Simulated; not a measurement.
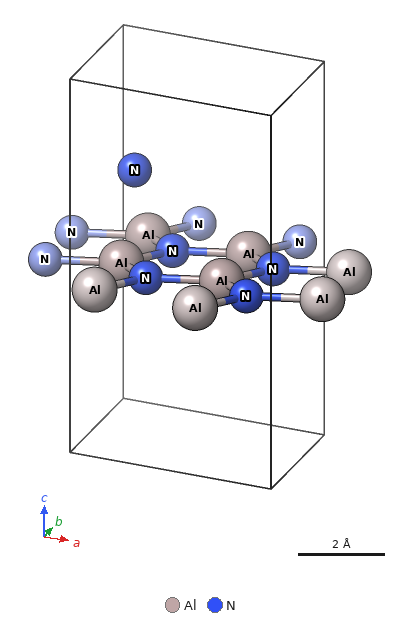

*The input geometry (ball-and-stick view of the cell of the calculation, with the vacuum cut short, seen slightly off an axis; neighbours outside the cell are drawn fainter).*

**Geometry relaxation of Al₄N₅ (part 1 of 3)**

- system: Al₄N₅ (slab, 9 atoms in the cell)
- method: DFT PBE+D3(BJ), scalar-relativistic, plane waves, PAW, PAW set soft_1, spin-polarised

The input holds or restrains some coordinates. Figures and captions count atoms from 1; the log counts them from 0 in places.

### The input
```yaml
crystal:
  lattice:
    - [6.2421699814, 1.0e-10, 0.0]
    - [-3.1210849907, 5.4058777786, 0.0]
    - [0.0, 0.0, 15.5]
  atoms:
    - { symbol: Al, position: [0.1666666667, 0.3333333333, 0.2580645161] }
    - { symbol: Al, position: [0.1666666667, 0.8333333333, 0.2580645161] }
    - { symbol: Al, position: [0.6666666667, 0.3333333333, 0.2580645161] }
    - { symbol: Al, position: [0.6666666667, 0.8333333333, 0.2580645161] }
    - { symbol: "N", position: [0.3333333333, 0.1666666667, 0.2580645161] }
    - { symbol: "N", position: [0.3333333333, 0.6666666667, 0.2580645161] }
    - { symbol: "N", position: [0.8333333333, 0.1666666667, 0.2580645161] }
    - { symbol: "N", position: [0.8333333333, 0.6666666667, 0.2580645161] }
    - { symbol: "N", position: [0.1666666667, 0.5833333333, 0.3792197045], spin: 3.0 }
basis:
  ecutwfc: 420
kpoints:
  mp_grid: { grid: [6, 6, 1] }
hamiltonian:
  xc: pbe
  pseudopotentials: { kind: paw, paw: { folder: soft_1 } }
  dispersion: d3bj
scf:
  occupations: { method: gaussian, width: 0.05 }
output:
  forces: true
  eigenvalues: true
  populations: true
magnetization:
  spin_polarized: true
relax:
  adjacent_minimum: "off"
  f_tol: 0.025
  max_steps: 16
  constraints: [{ sites: [0, 1, 2, 3, 4, 5, 6, 7] }, { sites: [8], fix: xy }]
efield:
  axis: 3
  dipole_correction: true
  ramp_width: 0.04
```

Command:
```bash
dft run input.yaml --threads 1 --pin off --max-ram 3072MiB --backend cpu --events-out ev --progress --plain --runs-dir out
```

### Log
```
Engine: dft, x86_64-unknown-linux-gnu
Pseudopotentials: kind: paw
Pseudopotential: Al, paw, valence charge 3, recommended cutoff 420 eV (normal), [file]
Pseudopotential: N, paw, valence charge 5, recommended cutoff 420 eV (normal), [file]
Functional definition: PBE
  parameter kappa = 0.804
  parameter beta = 0.06672455060314922
  exchange = pbe_x(kappa = kappa, mu = beta*pi^2/3)
  correlation = pbe_c(beta = beta)
Crystal: 9 atoms, lattice volume = 523.038 Å³
Basis set: ecut = 420 eV, 10251 PW (Γ), exchange–correlation on 90×90×216 points (8 copies of the dense FFT grid, shifted against one another)
Bands: 29, of which v1, the nominal top of the filled ones, is band 19 counted from 1 (18 counted from 0)
Symmetry: 2 space group operations
k-points: 13 of 36 (time reversal used)
Non-local potential: Al, projectors of the file, l = 0: 2, l = 1: 2, l = 2: 1
Non-local potential: N, projectors of the file, l = 0: 2, l = 1: 2, l = 2: 1
PAW form: soft (Blöchl's): semilocal exchange-correlation on the pseudo side does not see the compensation charge
PAW one-centre angular grid: Al, 110 points (default); XC on 64 Gauss nodes
PAW one-centre angular grid: N, 110 points (default); XC on 64 Gauss nodes
Initial density: superposition of atomic densities (neutral atoms: chi_scale 0, normalization atom)
Starting moments: Σ|m| = 3 μB on 1 of 9 sites
Initial wavefunctions: pseudopotential atomic-orbital guess
Functional: x = pbe(κ = 0.804, μ = 0.2195149727645171), c = pbe(β = 0.06672455060314922)
SCF iter   1: F=—  HF=-4087.350916 eV  |F-HF|=—  |Δ(HF+E_count)|=         —  Δρ=4.34e-2 (↑4.34e-2 ↓4.13e-2)  dr2=5.19e1  dr2_m=5.25e-2  M=3.000 μB ∫|m|=3.004 μB  β_m=0.30  ethr=3.10e-3  p=-0.000 e·Å  D=-1.27e-6 V/Å  ΔV_dip=0.00 eV  dr2_dipole=3.08e-3  V_vac-E_F(+/−)=7.61/7.61 eV  ⟨swp⟩=9.7  Hψ=4592  notcnv=0  defer=5
efield: sawtooth ramp at fractional position 0.7986 (placed from the atoms, in the widest stretch of the axis that holds none; the zero of the levels goes with the place), width 0.0400; the density the first Hamiltonian is built on has a dipole p = -0.000 e·Å; the dipole correction subtracts the counter field D = -1.27e-6 V/Å, which shifts the + side's vacuum level by +0.00 eV against the − side's; the planar-averaged density in the ramp window peaks in size at 1.8e-6 e/Å³
preconditioner: auto → Resta (q_TF=auto, 1.755 Å⁻¹)  ε∞=1.7  [insulator: Δε(μ)=1.736 eV  Ē_g=10.823 eV  σ=0.050 eV  W_gap=1.00  n_scr=50 (ndim 8)  ℏωp=8.7 eV  f_vac=0.634  D(μ)=0.00/eV (n_scr^D=0)  ε∞_Penn≈1.7  vacuum switching on, ρ_ref=8.5e-3 e/Å³]
spin=Collinear: Resta preconditioning applied to the charge; magnetization (m = ρ↑ − ρ↓) channel mixes plain (no charge-response kernel on spin).
SCF iter   2: F=—  HF=-4073.492963 eV  |F-HF|=—  |Δ(HF+E_count)|=    1.39e1  Δρ=1.37e-2 (↑1.33e-2 ↓1.37e-2)  dr2=4.69e0  dr2_m=1.01e-1  M=3.000 μB ∫|m|=3.011 μB  β_m=0.30  ethr=3.10e-3  p=0.016 e·Å  D=5.58e-3 V/Å  ΔV_dip=-0.09 eV  dr2_dipole=1.98e-2  V_vac-E_F(+/−)=6.20/6.29 eV  ⟨swp⟩=3.5  Hψ=2087  notcnv=0  defer=123  κ⁻¹=1.0e0(r=1)
SCF iter   3: F=—  HF=-4072.435004 eV  |F-HF|=—  |Δ(HF+E_count)|=    1.06e0  Δρ=1.06e-2 (↑8.51e-3 ↓1.06e-2)  dr2=9.82e-1  dr2_m=8.46e-2  M=2.997 μB ∫|m|=3.015 μB  β_m=0.30  ethr=3.10e-3  p=-0.078 e·Å  D=-2.69e-2 V/Å  ΔV_dip=0.42 eV  dr2_dipole=5.83e-3  V_vac-E_F(+/−)=5.44/5.02 eV  ⟨swp⟩=3.0  Hψ=1612  notcnv=0  defer=104  κ⁻¹=1.3e-2(r=2)
SCF iter   4: F=—  HF=-4072.260752 eV  |F-HF|=—  |Δ(HF+E_count)|=   1.74e-1  Δρ=4.80e-3 (↑4.80e-3 ↓3.68e-3)  dr2=1.68e-1  dr2_m=4.94e-2  M=2.999 μB ∫|m|=3.021 μB  β_m=0.30  ethr=2.65e-3  p=-0.171 e·Å  D=-5.91e-2 V/Å  ΔV_dip=0.92 eV  dr2_dipole=2.50e-3  V_vac-E_F(+/−)=4.99/4.08 eV  ⟨swp⟩=3.9  Hψ=1480  notcnv=0  defer=68  κ⁻¹=1.3e-3(r=3)
SCF iter   5: F=—  HF=-4072.266353 eV  |F-HF|=—  |Δ(HF+E_count)|=   5.60e-3  Δρ=3.84e-3 (↑2.90e-3 ↓3.84e-3)  dr2=3.53e-2  dr2_m=4.59e-2  M=2.921 μB ∫|m|=2.952 μB  β_m=0.30  ethr=4.55e-4  p=-0.155 e·Å  D=-5.36e-2 V/Å  ΔV_dip=0.83 eV  dr2_dipole=2.29e-3  V_vac-E_F(+/−)=4.88/4.05 eV  ⟨swp⟩=4.2  Hψ=1395  notcnv=0  defer=65  κ⁻¹=1.1e-3(r=4)
SCF iter   6: F=—  HF=-4072.283003 eV  |F-HF|=—  |Δ(HF+E_count)|=   1.66e-2  Δρ=2.47e-3 (↑2.47e-3 ↓1.99e-3)  dr2=4.73e-3  dr2_m=2.25e-2  M=2.943 μB ∫|m|=2.976 μB  β_m=1.00  ethr=9.53e-5  p=-0.182 e·Å  D=-6.29e-2 V/Å  ΔV_dip=0.98 eV  dr2_dipole=1.96e-5  V_vac-E_F(+/−)=4.90/3.93 eV  ⟨swp⟩=3.2  Hψ=1363  notcnv=0  defer=66  κ⁻¹=5.3e-5(r=5)
SCF iter   7: F=—  HF=-4072.311890 eV  |F-HF|=—  |Δ(HF+E_count)|=   2.89e-2  Δρ=3.13e-3 (↑2.57e-3 ↓3.13e-3)  dr2=6.96e-2  dr2_m=2.51e-2  M=2.678 μB ∫|m|=2.740 μB  β_m=0.30  ethr=1.28e-5  p=-0.190 e·Å  D=-6.58e-2 V/Å  ΔV_dip=1.02 eV  dr2_dipole=4.50e-3  V_vac-E_F(+/−)=4.95/3.93 eV  ⟨swp⟩=2.0  Hψ=1481  notcnv=0  defer=65  κ⁻¹=3.4e-5(r=6)
SCF iter   8: F=—  HF=-4072.333636 eV  |F-HF|=—  |Δ(HF+E_count)|=   2.17e-2  Δρ=7.79e-3 (↑7.38e-3 ↓7.79e-3)  dr2=3.97e-1  dr2_m=1.66e-1  M=2.126 μB ∫|m|=2.234 μB  β_m=0.30  ethr=1.28e-5  p=-0.194 e·Å  D=-6.71e-2 V/Å  ΔV_dip=1.04 eV  dr2_dipole=2.08e-2  V_vac-E_F(+/−)=4.97/3.93 eV  ⟨swp⟩=2.1  Hψ=1042  notcnv=0  defer=65  κ⁻¹=9.1e-6(r=7)
SCF iter   9: F=—  HF=-4072.491510 eV  |F-HF|=—  |Δ(HF+E_count)|=   1.58e-1  Δρ=1.72e-2 (↑1.70e-2 ↓1.72e-2)  dr2=1.87e0  dr2_m=7.98e-1  M=1.017 μB ∫|m|=1.558 μB  β_m=0.30  ethr=1.28e-5  p=-0.199 e·Å  D=-6.89e-2 V/Å  ΔV_dip=1.07 eV  dr2_dipole=8.29e-2  V_vac-E_F(+/−)=5.01/3.94 eV  ⟨swp⟩=2.2  Hψ=1329  notcnv=0  defer=63  κ⁻¹=1.4e-6(r=8)
SCF iter  10: F=—  HF=-4072.839934 eV  |F-HF|=—  |Δ(HF+E_count)|=   3.48e-1  Δρ=1.48e-2 (↑1.48e-2 ↓1.48e-2)  dr2=1.95e0  dr2_m=4.29e-1  M=1.000 μB ∫|m|=1.478 μB  β_m=0.30  ethr=1.28e-5  p=-0.200 e·Å  D=-6.91e-2 V/Å  ΔV_dip=1.07 eV  dr2_dipole=8.76e-2  V_vac-E_F(+/−)=5.08/4.01 eV  ⟨swp⟩=2.7  Hψ=1748  notcnv=0  defer=63  κ⁻¹=2.4e-5(r=8)
SCF iter  11: F=—  HF=-4073.026177 eV  |F-HF|=—  |Δ(HF+E_count)|=   1.86e-1  Δρ=1.37e-2 (↑1.37e-2 ↓1.33e-2)  dr2=2.02e0  dr2_m=2.25e-1  M=1.000 μB ∫|m|=1.421 μB  β_m=0.30  ethr=1.28e-5  p=-0.196 e·Å  D=-6.79e-2 V/Å  ΔV_dip=1.05 eV  dr2_dipole=9.30e-2  V_vac-E_F(+/−)=5.13/4.07 eV  ⟨swp⟩=2.7  Hψ=1511  notcnv=0  defer=62  κ⁻¹=3.6e-5(r=8)
SCF iter  12: F=—  HF=-4073.131215 eV  |F-HF|=—  |Δ(HF+E_count)|=   1.05e-1  Δρ=1.31e-2 (↑1.31e-2 ↓1.25e-2)  dr2=2.12e0  dr2_m=1.18e-1  M=1.000 μB ∫|m|=1.377 μB  β_m=0.30  ethr=1.28e-5  p=-0.192 e·Å  D=-6.64e-2 V/Å  ΔV_dip=1.03 eV  dr2_dipole=1.01e-1  V_vac-E_F(+/−)=5.21/4.19 eV  ⟨swp⟩=2.4  Hψ=1285  notcnv=0  defer=62  κ⁻¹=3.4e-5(r=8)
SCF iter  13: F=—  HF=-4073.170017 eV  |F-HF|=—  |Δ(HF+E_count)|=   3.88e-2  Δρ=1.27e-2 (↑1.27e-2 ↓1.20e-2)  dr2=2.11e0  dr2_m=6.35e-2  M=1.000 μB ∫|m|=1.343 μB  β_m=1.20  ethr=1.28e-5  p=-0.194 e·Å  D=-6.70e-2 V/Å  ΔV_dip=1.04 eV  dr2_dipole=1.01e-1  V_vac-E_F(+/−)=5.28/4.24 eV  ⟨swp⟩=2.0  Hψ=1430  notcnv=0  defer=65
Mixer restart at iter 13: flushing history
spin-set hold released at iteration 13 (site moments contracting): the magnetisation degrees of freedom join the quasi-Newton model from the next iteration; the mixer history was flushed
SCF iter  14: F=—  HF=-4072.872322 eV  |F-HF|=—  |Δ(HF+E_count)|=   2.98e-1  Δρ=9.86e-3 (↑9.86e-3 ↓8.57e-3)  dr2=8.26e-1  dr2_m=5.91e-3  M=1.000 μB ∫|m|=1.225 μB  β_m=0.32  ethr=1.28e-5  p=-0.342 e·Å  D=-1.18e-1 V/Å  ΔV_dip=1.83 eV  dr2_dipole=1.44e-2  V_vac-E_F(+/−)=5.28/3.45 eV  ⟨swp⟩=6.2  Hψ=2609  notcnv=0  defer=71
density mixer auto → msr1: gapped (density of states about μ 0.24 of a free-electron gas's, 50 screened modes)
SCF iter  15: F=—  HF=-4072.753931 eV  |F-HF|=—  |Δ(HF+E_count)|=   1.18e-1  Δρ=5.51e-3 (↑5.43e-3 ↓5.51e-3)  dr2=3.03e-1  dr2_m=1.22e-3  M=1.000 μB ∫|m|=1.244 μB  β_m=0.40  ethr=1.28e-5  p=-0.282 e·Å  D=-9.77e-2 V/Å  ΔV_dip=1.51 eV  dr2_dipole=7.40e-3  V_vac-E_F(+/−)=5.38/3.87 eV  ⟨swp⟩=3.8  Hψ=2266  notcnv=0  defer=67
SCF iter  16: F=—  HF=-4072.669208 eV  |F-HF|=—  |Δ(HF+E_count)|=   8.47e-2  Δρ=1.60e-3 (↑1.17e-3 ↓1.60e-3)  dr2=7.81e-3  dr2_m=7.05e-3  M=1.000 μB ∫|m|=1.186 μB  β_m=0.45  ethr=1.28e-5  p=-0.322 e·Å  D=-1.11e-1 V/Å  ΔV_dip=1.73 eV  dr2_dipole=5.20e-4  V_vac-E_F(+/−)=5.34/3.61 eV  ⟨swp⟩=4.4  Hψ=2067  notcnv=0  defer=68
SCF iter  17: F=—  HF=-4072.675854 eV  |F-HF|=—  |Δ(HF+E_count)|=   6.65e-3  Δρ=6.89e-4 (↑6.82e-4 ↓6.89e-4)  dr2=1.33e-3  dr2_m=1.92e-3  M=1.000 μB ∫|m|=1.186 μB  β_m=0.53  ethr=1.28e-5  p=-0.312 e·Å  D=-1.08e-1 V/Å  ΔV_dip=1.68 eV  dr2_dipole=1.47e-5  V_vac-E_F(+/−)=5.32/3.65 eV  ⟨swp⟩=2.2  Hψ=1457  notcnv=0  defer=67
SCF iter  18: F=—  HF=-4072.678104 eV  |F-HF|=—  |Δ(HF+E_count)|=   2.25e-3  Δρ=1.38e-4 (↑1.28e-4 ↓1.38e-4)  dr2=1.29e-4  dr2_m=5.52e-5  M=1.000 μB ∫|m|=1.187 μB  β_m=0.51  ethr=3.61e-6  p=-0.311 e·Å  D=-1.07e-1 V/Å  ΔV_dip=1.67 eV  dr2_dipole=4.15e-7  V_vac-E_F(+/−)=5.32/3.66 eV  ⟨swp⟩=2.0  Hψ=1164  notcnv=0  defer=67
iter 19 did not close the SCF: its close was put off for a magnetic moment that had not settled (scf_convergence_deferred on its scf_iter line)
SCF iter  19: F=-4072.678140 eV  HF=-4072.678136 eV  |F-HF|=3.64e-6  |Δ(HF+E_count)|=   3.18e-5  Δρ=4.40e-5 (↑4.40e-5 ↓4.25e-5)  dr2=1.07e-5  dr2_m=6.23e-6  M=1.000 μB ∫|m|=1.187 μB  β_m=0.57  ethr=4.22e-8  p=-0.310 e·Å  D=-1.07e-1 V/Å  ΔV_dip=1.66 eV  dr2_dipole=1.24e-8  V_vac-E_F(+/−)=5.32/3.65 eV  ⟨swp⟩=17.6  Hψ=5851  notcnv=0
iter 20 did not close the SCF: its close was put off for a magnetic moment that had not settled (scf_convergence_deferred on its scf_iter line)
SCF iter  20: F=-4072.678144 eV  HF=-4072.678144 eV  |F-HF|=7.91e-8  |Δ(HF+E_count)|=   7.85e-6  Δρ=2.15e-5 (↑2.15e-5 ↓2.09e-5)  dr2=3.40e-6  dr2_m=1.45e-6  M=1.000 μB ∫|m|=1.187 μB  β_m=0.60  ethr=2.89e-8  p=-0.310 e·Å  D=-1.07e-1 V/Å  ΔV_dip=1.66 eV  dr2_dipole=5.02e-8  V_vac-E_F(+/−)=5.32/3.66 eV  ⟨swp⟩=5.8  Hψ=3227  notcnv=0
SCF iter  21: F=-4072.678146 eV  HF=-4072.678146 eV  |F-HF|=3.48e-7  |Δ(HF+E_count)|=   2.38e-6  Δρ=8.16e-6 (↑8.16e-6 ↓7.04e-6)  dr2=6.48e-7  dr2_m=1.46e-7  M=1.000 μB ∫|m|=1.187 μB  ethr=9.19e-9  p=-0.310 e·Å  D=-1.07e-1 V/Å  ΔV_dip=1.66 eV  dr2_dipole=1.08e-8  V_vac-E_F(+/−)=5.32/3.66 eV  ⟨swp⟩=5.8  Hψ=3067  notcnv=0
SCF 1 converged in 21 iterations: F = -4072.678146 eV  dr2 = 6.48e-7
  greatest PAW one-centre occupation: 0.850 electrons in one spin orbital (limit 2), on the N atom at site 8 (counted from 0), in its partial waves of l = 0
relax step   1: F+E_penalty+E_count = -4072.67814610 eV  Δ(F+E_penalty+E_count) = +0.000e0 eV  max|allowed force component| = 2.880e0 eV/Å  Δτ_max = 0.0000 Å  (21 SCF iters, dr2 threshold 1.56e-5 eV, accepted)
Initial density: handed on by an earlier stage of this run
Starting moments: Σ|m| = 3 μB on 1 of 9 sites; this step starts from the density that it was given
Initial wavefunctions: those handed on with the density
iter 1 solved again at ethr=7.78e-4 eV; its pass at ethr=3.10e-3 eV (dr2=2.88e-1 eV) is discarded
```

Timing: a run of the PBE+D3(BJ) relaxation behind this (9 atoms in its input) took 3.8 min on one thread of Arm Neoverse V2, with a peak memory of 0.77 GiB. The host was shared with other jobs. The program was a development build.
